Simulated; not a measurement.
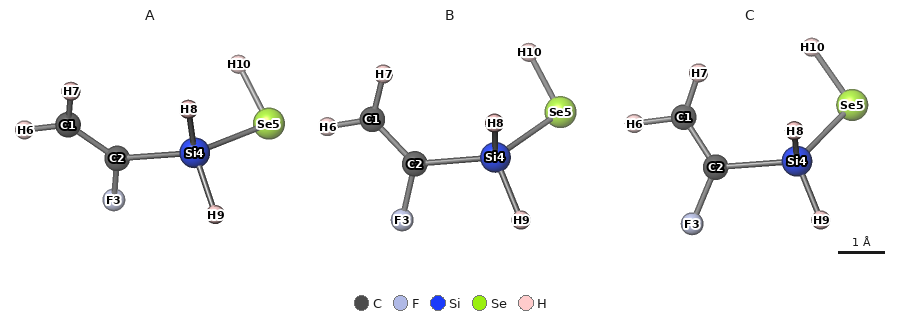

3 geometries from one relaxation of C2H5FSeSi (coarse preliminary run), in shuffled order. Style: ball-and-stick. Shown at a tilt.

The start comes from a force field.

These are results of an electronic-structure code, RKS PBE-D4/def2-SVP, not measurements. Set-up: force threshold 0.03 eV/Å; at most 200 steps.

Q: Put them in the order of the run, from the start to the converged end.

A: C, B, A. They are steps 0, 6, 14, at +51.9 kJ/mol, +7.79 kJ/mol relative to the last. The atom that moves furthest after the best rigid fit is H7 (1.18 Å). By element the largest moves are H 1.18 Å, F 1.16 Å, Se 0.55 Å, C 0.50 Å, Si 0.19 Å. Among the contacts that change: Si4–H9 1.399 → 1.501 Å, Se5–H10 1.562 → 1.486 Å, Si4–Se5 2.225 → 2.297 Å, C1–H6 1.160 → 1.102 Å. Bond angles that change, for instance: Se5–Si4–H9 112.0° → 103.9°, C1–C2–Si4 119.4° → 125.4°, C2–C1–H7 125.5° → 119.9°. Among other motions, groups turn about C2–Si4 by about 55°. The energy falls by 51.9 kJ/mol in 13 accepted moves (14 points after the start). Largest force component: 3.6 eV/Å at the start, 0.015 eV/Å at the end. The line search rejected the trial step at point 11 of the run, counted from 0. Cost: 23 s on 4 threads of Arm Neoverse V1 (shared host).
